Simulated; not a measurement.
# What KCaF3 (model cell, started as cubic perovskite with Ca in the octahedra) distorts into, part 2 of 2

Which phase does KCaF3 (model cell, started as cubic perovskite with Ca in the octahedra) fall into along its unstable mode, and how much energy does it gain?

DFT LDA, scalar-relativistic, plane waves, PAW.

So far, highest frequency on the path or at a solved wavevector (cm⁻¹): step 2 (the dispersion) 556. Also lowest frequency on the path (cm⁻¹): step 2 -113.

The structure was built from a prototype and need not be the compound's stable phase.

**4. The mode frozen in, largest atomic shift 0.6 Å**

The atoms are moved along the unstable eigenvector, the largest shift by 0.6 Å, with the cell fixed.

input.yaml

```yaml
crystal:
  lattice:
    - [0.0, -4.3207109843, -4.3207109843]
    - [0.0, -4.3207109843, 4.3207109843]
    - [-8.6414219686, -4.3207109843, 0.0]
  atoms:
    - { symbol: K, position: [0.5, 0.5, 0.0] }
    - { symbol: K, position: [0.0, 0.0, 0.0] }
    - { symbol: K, position: [0.25, 0.25, 0.5] }
    - { symbol: K, position: [0.75, 0.75, 0.5] }
    - { symbol: Ca, position: [0.375, 0.875, 0.25] }
    - { symbol: Ca, position: [0.875, 0.375, 0.25] }
    - { symbol: Ca, position: [0.125, 0.625, 0.75] }
    - { symbol: Ca, position: [0.625, 0.125, 0.75] }
    - { symbol: F, position: [0.0555669828, 0.0555669828, 0.25] }
    - { symbol: F, position: [0.6944330172, 0.6944330172, 0.25] }
    - { symbol: F, position: [0.9444330172, 0.9444330172, 0.75] }
    - { symbol: F, position: [0.3055669828, 0.3055669828, 0.75] }
    - { symbol: F, position: [0.1944330172, 0.5555669828, 0.25] }
    - { symbol: F, position: [0.5555669828, 0.1944330172, 0.25] }
    - { symbol: F, position: [0.8055669828, 0.4444330172, 0.75] }
    - { symbol: F, position: [0.4444330172, 0.8055669828, 0.75] }
    - { symbol: F, position: [0.25, 0.75, 0.5] }
    - { symbol: F, position: [0.75, 0.25, 0.5] }
    - { symbol: F, position: [0.0, 0.5, 1.0] }
    - { symbol: F, position: [0.5, 0.0, 1.0] }
kpoints:
  mp_grid: { grid: [4, 4, 4] }
hamiltonian:
  xc: lda
scf:
  occupations: { method: gaussian, width: 0.02 }
output:
  forces: true
  stress: true
  eigenvalues: true
```

Command:

```bash
$ dft run input.yaml --threads 4 --pin off --max-ram 14336MiB --backend cpu --events-out ev --progress --plain --runs-dir out
```

Numbers of over 12 decimals in the logs are rounded to 6 here.

The log of the run:

```text
[...]
Crystal: 20 atoms, lattice volume = 322.646 Å³
Basis set: ecut = 420 eV, 6309 PW (Γ)
Bands: 100, of which v1, the nominal top of the filled ones, is band 80 counted from 1 (79 counted from 0)
Symmetry: 16 space group operations
[...]
k-points: 13 of 64
[...]
k-point 0: bands = [... 76 lower, 1.4129, 1.4129, 1.4412, 1.4412, 7.9098, 9.8036, 10.2919, 10.2919, ... 9 higher]
  k-point 1: bands = [... 76 lower, 1.4140, 1.4140, 1.4405, 1.4405, 8.1147, 9.3462, 10.3644, 10.3644, ... 9 higher]
  k-point 2: bands = [... 76 lower, 1.4156, 1.4156, 1.4418, 1.4418, 8.6435, 8.6611, 10.4603, 10.4603, ... 9 higher]
  k-point 12: bands = [... 76 lower, 1.2090, 1.2090, 1.3521, 1.3521, 10.3493, 10.3493, 10.4676, 10.4676, ... 9 higher]
[key lines of the parts left out:]
SCF converged after 8 iterations
Free energy (F): -22636.990254 eV
Fermi energy:    4.675792 eV
P = ⅓ Tr σ = -2.1219 GPa (-21.219 kbar)
```

Elapsed: 7.1 s, on 4 threads of Arm Neoverse V1, shared host; peak memory 1.1 GiB; 28 s of CPU time.

This step gave:

| Item | Value |
| --- | --- |
| pressure | -2.122 GPa |
| gap on the k-mesh | 6.468 eV |
| energy from the undistorted cell | -24.02 meV/atom |

The energy, extrapolated to zero smearing, is -24.02 meV/atom against the undistorted cell.

The run ends at a pressure of -2.12 GPa, with forces up to 0.095 eV/Å.

**5. Energy along the mode, all amplitudes (two of the runs are shown above)**

An imaginary frequency means negative curvature, so the energy should fall and then rise again as anharmonic terms take over.

This step gave:

```yaml
depth_at_the_lowest_point_sampled: 24.02 meV/atom
largest_atomic_shift_at_that_point: 0.6 Å
```

Energy from the parent against largest atomic shift:

```tsv
largest atomic shift (Å)	energy from the parent (meV/atom)
0.000	0
0.040	-0.279
0.080	-1.11
0.140	-3.31
0.220	-7.71
0.320	-14.5
0.450	-22.6
0.600	-24.0
```

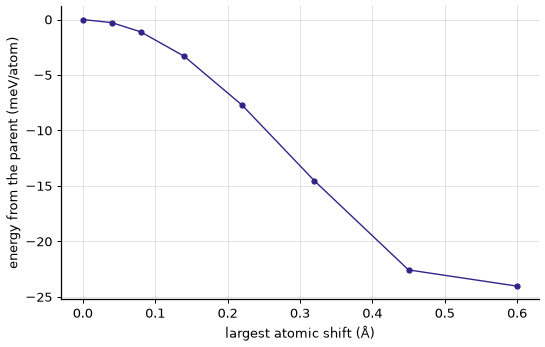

Energy from the parent, plotted against largest atomic shift.

Displacement at unit largest shift by atom:

```tsv
atom	x (Å)	y (Å)	z (Å)	size
K1	0.00	0.00	0.00	0.00
K2	0.00	0.00	0.00	0.00
K3	0.00	0.00	0.00	0.00
K4	0.00	0.00	0.00	0.00
Ca5	0.00	0.00	0.00	0.00
Ca6	0.00	0.00	0.00	0.00
Ca7	0.00	0.00	0.00	0.00
Ca8	0.00	0.00	0.00	0.00
F9	0.00	1.00	0.00	1.00
F10	0.00	-1.00	0.00	1.00
F11	0.00	-1.00	0.00	1.00
F12	0.00	1.00	0.00	1.00
F13	0.00	0.00	-1.00	1.00
F14	0.00	0.00	1.00	1.00
F15	0.00	0.00	1.00	1.00
F16	0.00	0.00	-1.00	1.00
F17	0.00	0.00	0.00	0.00
F18	0.00	0.00	0.00	0.00
F19	0.00	0.00	0.00	0.00
F20	0.00	0.00	0.00	0.00
```

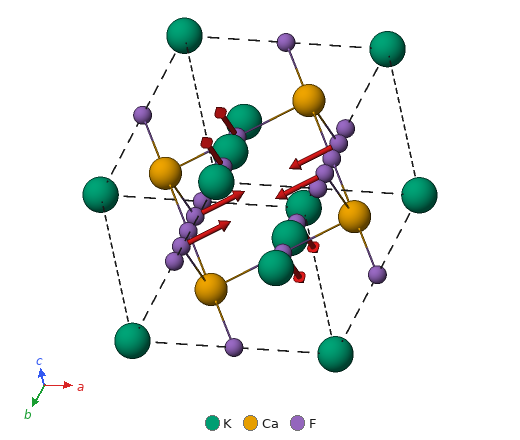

Displacement at unit largest shift as arrows, the longest 1 Å. Some periodic images of atoms are drawn too.

The lowest of the steps tried is the last one, at 0.6 Å, 24.0 meV/atom below the parent; the bottom of the well need not coincide with a step.

**6. Relaxation from the frozen mode**

Starting from the lowest point found, all atoms and the cell are let go, so that strain and other modes of the same symmetry can join in.

Edit input.yaml of step 4 so:

```diff
@@ -31,3 +31,3 @@
 scf:
-  occupations: { method: gaussian, width: 0.02 }
+  occupations: { method: fixed }
 output:
@@ -36 +36,10 @@
   eigenvalues: true
+  write_density: true
+  write_potential: true
+  elf: true
+  volumetric_format: npy
+relax:
+  adjacent_minimum: "off"
+  f_tol: 0.002
+  max_steps: 120
+  cell: { stress_tol: 0.03 }
```

The log of the run:

```text
[...]
Crystal: 20 atoms, lattice volume = 322.646 Å³
Basis set: ecut = 420 eV, 6309 PW (Γ)
Bands: 100, of which v1, the nominal top of the filled ones, is band 80 counted from 1 (79 counted from 0)
Symmetry: 16 space group operations
[...]
k-points: 13 of 64
[...]
SCF iter   1: F=—  HF=-22637.197791 eV  |F-HF|=—  |Δ(HF+E_count)|=         —  Δρ=1.77e-2  dr2=7.36e-1  ethr=1.77e-3  ⟨swp⟩=5.2  Hψ=4481  notcnv=0  defer=230
[...]
SCF iter   7: F=-22636.990254 eV  HF=-22636.990254 eV  |F-HF|=1.74e-8  |Δ(HF+E_count)|=   1.22e-6  Δρ=4.91e-6  dr2=8.73e-8  ethr=6.25e-11  ⟨swp⟩=16.9  Hψ=12192  notcnv=0
SCF 1 converged in 7 iterations: F = -22636.990254 eV  dr2 = 8.73e-8
[...]
relax step   1: F+E_penalty+E_count = -22636.99025414 eV  Δ(F+E_penalty+E_count) = +0.000e0 eV  max|allowed force component| = 9.450e-2 eV/Å  Δτ_max = 0.0000 Å  P = -2.122 GPa  Ω = 322.646 Å³  (7 SCF iters, dr2 threshold 1.00e-7 eV, accepted)
Crystal: 20 atoms, lattice volume = 310.406 Å³
Basis set: ecut = 420 eV, 6085 PW (Γ)
[...]
iter 1 solved again at ethr=3.70e-5 eV; its pass at ethr=3.10e-3 eV (dr2=5.92e-2 eV) is discarded
[...]
SCF iter   7: F=-22637.186114 eV  HF=-22637.186114 eV  |F-HF|=3.59e-8  |Δ(HF+E_count)|=   8.61e-7  Δρ=6.72e-6  dr2=1.23e-7  ethr=1.25e-9  ⟨swp⟩=9.0  Hψ=8508  notcnv=0
SCF 2 converged in 7 iterations: F = -22637.186114 eV  dr2 = 1.23e-7
relax step   2: F+E_penalty+E_count = -22637.18611377 eV  Δ(F+E_penalty+E_count) = -1.959e-1 eV  max|allowed force component| = 4.000e-2 eV/Å  Δτ_max = 0.0199 Å  P = +0.078 GPa  Ω = 310.406 Å³  energy of the carried Pulay correction = +4.907e-2 eV  (7 SCF iters, dr2 threshold 2.00e-6 eV, accepted)
Crystal: 20 atoms, lattice volume = 309.728 Å³
Basis set: ecut = 420 eV, 6089 PW (Γ)
[...]
SCF iter   5: F=-22637.203097 eV  HF=-22637.203097 eV  |F-HF|=2.81e-7  |Δ(HF+E_count)|=   4.95e-8  Δρ=1.46e-5  dr2=4.71e-7  ethr=1.25e-9  ⟨swp⟩=15.0  Hψ=10314  notcnv=0
SCF 3 converged in 5 iterations: F = -22637.203097 eV  dr2 = 4.71e-7
relax step   3: F+E_penalty+E_count = -22637.20309664 eV  Δ(F+E_penalty+E_count) = -1.698e-2 eV  max|allowed force component| = 6.066e-3 eV/Å  Δτ_max = 0.0005 Å  P = +0.103 GPa  Ω = 309.728 Å³  energy of the carried Pulay correction = +5.185e-2 eV  (5 SCF iters, dr2 threshold 2.00e-6 eV, accepted)
[...]
relax step   4: F+E_penalty+E_count = -22637.20127299 eV  Δ(F+E_penalty+E_count) = +1.824e-3 eV  max|allowed force component| = 2.314e-3 eV/Å  Δτ_max = 0.0023 Å  P = -0.005 GPa  Ω = 310.243 Å³  energy of the carried Pulay correction = +4.974e-2 eV  (5 SCF iters, dr2 threshold 9.32e-8 eV, accepted)
[...]
relax step   5: F+E_penalty+E_count = -22637.20124582 eV  Δ(F+E_penalty+E_count) = +2.717e-5 eV  max|allowed force component| = 6.961e-4 eV/Å  Δτ_max = 0.0016 Å  P = +0.005 GPa  Ω = 310.252 Å³  energy of the carried Pulay correction = +4.970e-2 eV  (7 SCF iters, accepted)
[...]
relax step   6: F+E_penalty+E_count = -22637.16604784 eV  Δ(F+E_penalty+E_count) = +3.520e-2 eV  max|allowed force component| = 6.969e-4 eV/Å  Δτ_max = 0.0000 Å  P = -0.226 GPa  Ω = 310.252 Å³  stress off target by 3.05e-1 GPa  SCF on the basis re-selected at this cell (its energy is not comparable with the rows above)  (7 SCF iters)
[...]
relax step   7: F+E_penalty+E_count = -22637.17250903 eV  Δ(F+E_penalty+E_count) = -6.461e-3 eV  max|allowed force component| = 6.966e-4 eV/Å  Δτ_max = 0.0064 Å  P = -0.004 GPa  Ω = 309.000 Å³  energy of the carried Pulay correction = +5.075e-3 eV  (5 SCF iters, dr2 threshold 2.33e-7 eV, accepted)
[...]
relax step   8: F+E_penalty+E_count = -22637.16786201 eV  Δ(F+E_penalty+E_count) = +4.647e-3 eV  max|allowed force component| = 7.426e-4 eV/Å  Δτ_max = 0.0000 Å  P = -0.022 GPa  Ω = 309.000 Å³  stress off target by 3.09e-2 GPa  SCF on the basis re-selected at this cell (its energy is not comparable with the rows above)  (6 SCF iters)
[...]
relax step   9: F+E_penalty+E_count = -22637.16842416 eV  Δ(F+E_penalty+E_count) = -5.622e-4 eV  max|allowed force component| = 1.069e-4 eV/Å  Δτ_max = 0.0010 Å  P = -0.001 GPa  Ω = 308.868 Å³  energy of the carried Pulay correction = +5.424e-4 eV  (5 SCF iters, dr2 threshold 2.39e-9 eV, accepted)
[...]
SCF iter   1: F=—  HF=-22637.167969 eV  |F-HF|=—  |Δ(HF+E_count)|=         —  Δρ=5.18e-6  dr2=1.26e-8  ethr=6.92e-8  ⟨swp⟩=3.5  Hψ=7861  notcnv=0  defer=234
eigensolver tolerance schedule: the retry pair's looser diagonalisation over-reported the residual by 8777.52 of it (diagonalisation noise at 0.24 of the residual, at the tolerance the schedule requests for it); recorded, not acted on — ethr = c·dr2/N_el stays at c = 1.0e-1
[...]
SCF iter   2: F=—  HF=-22637.167876 eV  |F-HF|=—  |Δ(HF+E_count)|=   9.29e-5  Δρ=2.32e-6  dr2=4.53e-9  ethr=7.89e-12  ⟨swp⟩=2.5  Hψ=2346  notcnv=0  defer=228
[...]
SCF iter   4: F=-22637.167876 eV  HF=-22637.167876 eV  |F-HF|=1.09e-11  |Δ(HF+E_count)|=  1.13e-10  Δρ=6.87e-8  dr2=1.64e-11  ethr=1.00e-12  ⟨swp⟩=15.1  Hψ=9467  notcnv=0
SCF 10 converged in 4 iterations: F = -22637.167876 eV  dr2 = 1.64e-11
relax step  10: F+E_penalty+E_count = -22637.16787562 eV  Δ(F+E_penalty+E_count) = +5.485e-4 eV  max|allowed force component| = 1.038e-4 eV/Å  Δτ_max = 0.0000 Å  P = -0.002 GPa  Ω = 308.868 Å³  stress off target by 3.90e-3 GPa  SCF on the basis re-selected at this cell (its energy is not comparable with the rows above)  (4 SCF iters)
[...]
SCF converged after 4 iterations
Free energy (F): -22637.167876 eV
[...]
Internal energy: -22637.167876 eV  (E = F + TS)
E sigma→0 (E₀):  -22637.167876 eV
Fermi energy:    1.834660 eV
[...]
--- Forces (eV/Å), atoms counted from 1 ---
  atom   1  K      0.00000000     0.00000000     0.00000000
  atom   2  K     -0.00000000    -0.00000000     0.00000000
  atom   3  K      0.00000000    -0.00000000    -0.00000000
  atom   4  K     -0.00000000     0.00000000     0.00000000
  atom   5  Ca    -0.00008840     0.00000000    -0.00000000
  atom   6  Ca    -0.00008840     0.00000000     0.00000000
  atom   7  Ca     0.00008840    -0.00000000    -0.00000000
  atom   8  Ca     0.00008840    -0.00000000     0.00000000
  atom   9  F      0.00004050     0.00010384     0.00000000
  atom  10  F      0.00004050    -0.00010384    -0.00000000
  atom  11  F     -0.00004050    -0.00010384     0.00000000
  atom  12  F     -0.00004050     0.00010384     0.00000000
  atom  13  F      0.00004050    -0.00000000    -0.00010384
  atom  14  F      0.00004050     0.00000000     0.00010384
  atom  15  F     -0.00004050     0.00000000     0.00010384
  atom  16  F     -0.00004050    -0.00000000    -0.00010384
  atom  17  F     -0.00000000     0.00000000     0.00000000
  atom  18  F      0.00000000    -0.00000000    -0.00000000
  atom  19  F      0.00000000     0.00000000    -0.00000000
  atom  20  F      0.00000000    -0.00000000     0.00000000
  max |Σ_I F_I| component: 1.73e-18 eV/Å
--- Stress (GPa, compression-positive) ---
        0.000494       0.000000      -0.000000
        0.000000      -0.003902      -0.000000
       -0.000000      -0.000000      -0.003902
  P = ⅓ Tr σ = -0.0024 GPa (-0.024 kbar)
--- Band table (eV; the first three rows and the last of 13) ---
  k-point 0: bands = [... 76 lower, 1.8106, 1.8106, 1.8347, 1.8347, 8.4882, 10.2839, 10.6992, 10.6992, ... 16 higher]
  k-point 1: bands = [... 76 lower, 1.8113, 1.8113, 1.8341, 1.8341, 8.6933, 9.8888, 10.7689, 10.7689, ... 16 higher]
  k-point 2: bands = [... 76 lower, 1.8119, 1.8119, 1.8339, 1.8339, 9.2128, 9.2386, 10.8604, 10.8604, ... 16 higher]
  k-point 12: bands = [... 76 lower, 1.6193, 1.6193, 1.6882, 1.6882, 10.9587, 10.9587, 11.0767, 11.0767, ... 16 higher]
--- Relaxed structure (7 steps of the walk, 7 accepted, 3 SCFs on fresh bases) ---
  F+E_penalty+E_count = -22637.16787562 eV   max|allowed force component| = 1.038e-4 eV/Å   (the final SCF, on the basis selected at the relaxed cell)
  cell:  # Å, volume = 308.8678 Å³
    - [0, -4.203901, -4.203901]
    - [0, -4.203901, 4.203901]
    - [-8.738517, -4.203901, 0]
  atoms:
    - { symbol: K, position: [0.5, 0.5, 0] }
    - { symbol: K, position: [0, 0, 0] }
    - { symbol: K, position: [0.25, 0.25, 0.5] }
    - { symbol: K, position: [0.75, 0.75, 0.5] }
    - { symbol: Ca, position: [0.374953, 0.874953, 0.250093] }
    - { symbol: Ca, position: [0.874953, 0.374953, 0.250093] }
    - { symbol: Ca, position: [0.125047, 0.625047, 0.749907] }
    - { symbol: Ca, position: [0.625047, 0.125047, 0.749907] }
    - { symbol: F, position: [0.052739, 0.052739, 0.250203] }
    - { symbol: F, position: [0.697058, 0.697058, 0.250203] }
    - { symbol: F, position: [0.947261, 0.947261, 0.749797] }
    - { symbol: F, position: [0.302942, 0.302942, 0.749797] }
    - { symbol: F, position: [0.197058, 0.552739, 0.250203] }
    - { symbol: F, position: [0.552739, 0.197058, 0.250203] }
    - { symbol: F, position: [0.802942, 0.447261, 0.749797] }
    - { symbol: F, position: [0.447261, 0.802942, 0.749797] }
    - { symbol: F, position: [0.25, 0.75, 0.5] }
    - { symbol: F, position: [0.75, 0.25, 0.5] }
    - { symbol: F, position: [0.0, 0.5, 1.0] }
    - { symbol: F, position: [0.5, 0.0, 1.0] }
```

It took 85 s on 4 threads; peak memory 1.1 GiB.

Relaxation path:

```tsv
step	energy less that of the first step (eV)	largest force component (eV/Å)	pressure (GPa)	volume (Å³)
1	0.0000	0.0945	-2.12	322.65
2	-0.1959	0.0400	0.08	310.41
3	-0.2128	0.0061	0.10	309.73
4	-0.2110	0.0023	-0.01	310.24
5	-0.2110	0.0007	0.00	310.25
6*	-0.1758	0.0007	-0.23	310.25
7	-0.1823	0.0007	0.00	309.00
8*	-0.1776	0.0007	-0.02	309.00
9	-0.1782	0.0001	0.00	308.87
10*	-0.1776	0.0001	0.00	308.87
```

Relaxation steps marked * repeat the geometry before them on a plane-wave basis chosen anew for their cell, so energy and pressure can jump there.

Forces are held to the 16 operations that the run works with; a distortion that breaks them can't arise in this run.

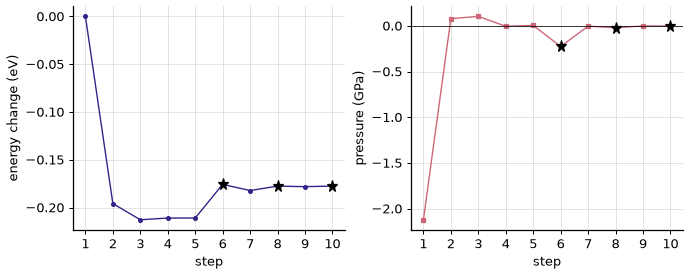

Energy and pressure along the relaxation. Stars mark steps on a basis chosen anew.

```tsv
conventional cell, symmetrised	before	after	change
a (Å)	6.110	5.945	-2.7 %
b (Å)	6.110	5.945	-2.7 %
c (Å)	17.283	17.477	+1.1 %
volume (Å³/atom)	16.13	15.44	-4.3 %
```

The atoms that moved most (Å, as changes of fractional coordinates times the final cell):

```tsv
atom	dx	dy	dz	length
F14	-0.002	0.000	0.023	0.023
F9	-0.002	0.023	0.000	0.023
F13	-0.002	0.000	-0.023	0.023
F16	0.002	0.000	-0.023	0.023
F15	0.002	0.000	0.023	0.023
F11	0.002	-0.023	0.000	0.023
F10	-0.002	-0.023	0.000	0.023
F12	0.002	0.023	0.000	0.023
```

The relaxed structure:

```cif
data_structure
_symmetry_space_group_name_H-M 'P 1'
_symmetry_Int_Tables_number 1
_cell_length_a 5.9452
_cell_length_b 5.9452
_cell_length_c 9.6971
_cell_angle_alpha 72.149
_cell_angle_beta 72.149
_cell_angle_gamma 90.000
_cell_volume 308.87
loop_
_atom_site_label
_atom_site_type_symbol
_atom_site_fract_x
_atom_site_fract_y
_atom_site_fract_z
_atom_site_occupancy
K1 K 0.50000 0.50000 0.00000 1
K2 K 0.00000 0.00000 0.00000 1
K3 K 0.25000 0.25000 0.50000 1
K4 K 0.75000 0.75000 0.50000 1
Ca5 Ca 0.37495 0.87495 0.25009 1
Ca6 Ca 0.87495 0.37495 0.25009 1
Ca7 Ca 0.12505 0.62505 0.74991 1
Ca8 Ca 0.62505 0.12505 0.74991 1
F9 F 0.05274 0.05274 0.25020 1
F10 F 0.69706 0.69706 0.25020 1
F11 F 0.94726 0.94726 0.74980 1
F12 F 0.30294 0.30294 0.74980 1
F13 F 0.19706 0.55274 0.25020 1
F14 F 0.55274 0.19706 0.25020 1
F15 F 0.80294 0.44726 0.74980 1
F16 F 0.44726 0.80294 0.74980 1
F17 F 0.25000 0.75000 0.50000 1
F18 F 0.75000 0.25000 0.50000 1
F19 F 0.00000 0.50000 0.00000 1
F20 F 0.50000 0.00000 0.00000 1
```

This step gave:

```
pressure          : -0.002437 GPa
gap on the k-mesh : 6.654 eV
volume per atom   : 15.44 Å³
```

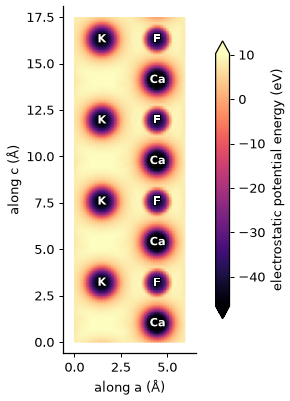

Electrostatic potential energy in the ac plane of the conventional cell at fractional y = 0.000, with atoms of K and Ca and F within 0.2 Å of it. With pseudopotentials it is smooth inside the atoms' cores, unlike the true potential. The map starts off the cell's origin, so that atoms lie inside it.

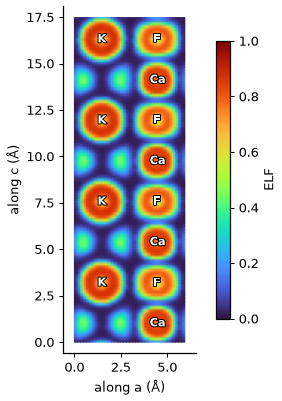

ELF in the ac plane of the conventional cell at fractional y = 0.000, with atoms of K and Ca and F within 0.2 Å of it. It is the smooth field of the valence electrons, not physical close to the nuclei. The map starts off the cell's origin, so that atoms lie inside it.

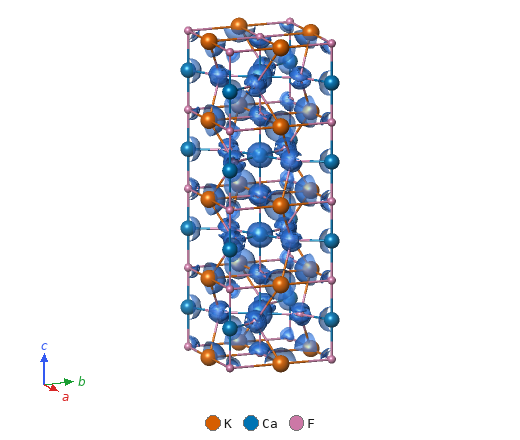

Surface of ELF = 0.8.

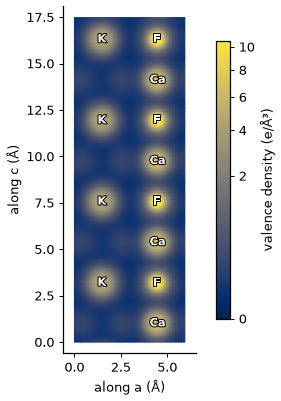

Valence density in the ac plane of the conventional cell at fractional y = 0.000, with atoms of K and Ca and F within 0.2 Å of it. It is the smooth field of the valence electrons, not physical close to the nuclei. The map starts off the cell's origin, so that atoms lie inside it. The colour scale is stretched toward low values.

The distorted start has space group I4/mcm; the relaxation ends in I4/mcm.

**7. What came out**

```
unstable mode of the parent                                                      : q = (0.25, -0.5, -0.5), 112i cm⁻¹
depth at the lowest point sampled                                                : 24.0 meV/atom
largest atomic shift at that point                                               : 0.6 Å
space group reached (within 0.01 Å)                                              : I4/mcm
energy gained over the parent (first relaxation, on the mesh of the frozen mode) : 32.9 meV/atom
volume per atom, phase reached                                                   : 15.4 Å³
gap on the k-mesh, phase reached                                                 : 6.65 eV
```

**Reading.** Along this mode the structure falls into I4/mcm, 32.9 meV/atom below the parent. At the parent's cell the well is 24.02 meV/atom deep on the steps tried, with its lowest point at a shift of 0.6 Å. That is the last step tried, so the steps alone don't bracket the bottom of the well. Relaxing atoms and cell changes the gain by +8.88 meV/atom against the lowest step (energies at zero smearing). The modes of the phase reached were not computed on this path. Of the 5 patterns followed to their end from this parent, this one ends 4.10 meV/atom above the lowest, Imma. Another end point lies within 1 meV/atom; how such a difference moves with mesh and cutoff was not tested. Each path keeps the symmetry of its pattern, so a lower phase may lie along a pattern not tried. The starting cell was built on a prototype and not taken from a measurement, so the phase need not exist.

[Logs are printed without paths, hosts, clocks, repeated set-up lines and the standing remarks that a program may print on its own settings, such as how far it seeks lower states.]

[Hosts, paths, dates, database ids (printed as entryN), source tags and the programs' standing remarks are cut or masked in the printed files.]
